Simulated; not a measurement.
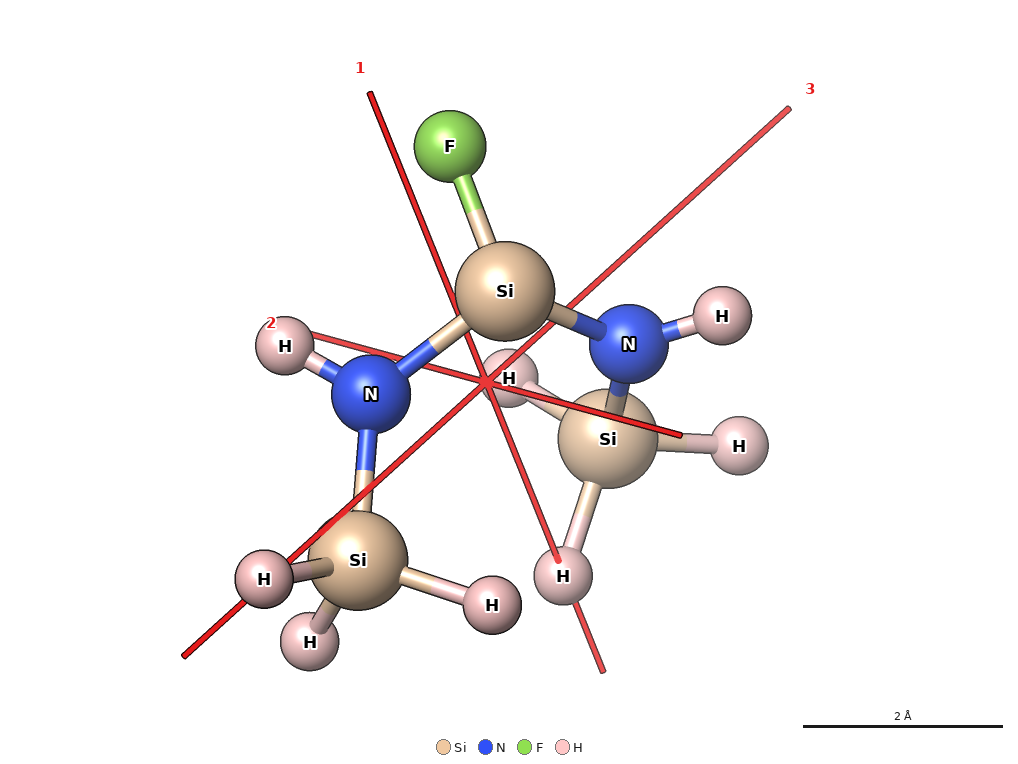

The three principal axes of inertia are drawn and numbered. Distant atoms are faded towards the background colour. The species is neutral and a spin doublet. The geometry was computed by an optimisation with PBE0-D4/def2-TZVP. Masses are those of the most abundant isotopes; constants are for the rigid equilibrium geometry.

### Which line is the a axis (least moment of inertia), which b and which c?

a is line 3, b is line 1, c is line 2; the moments are 271, 332, 540 u Å².

### Classify the rotor and give the rotational constants (GHz).

An asymmetric top (C1): A = 1.86, B = 1.52, C = 0.936 GHz. Ray's parameter κ is 0.27, nearer the oblate limit.

Timing: the PBE0-D4/def2-TZVP relaxation behind this (14 atoms in its input) took 14 s of wall time on one NVIDIA H100 GPU, with 4 threads of AMD EPYC 7R13. The host and GPU were shared, and the program was a development build.
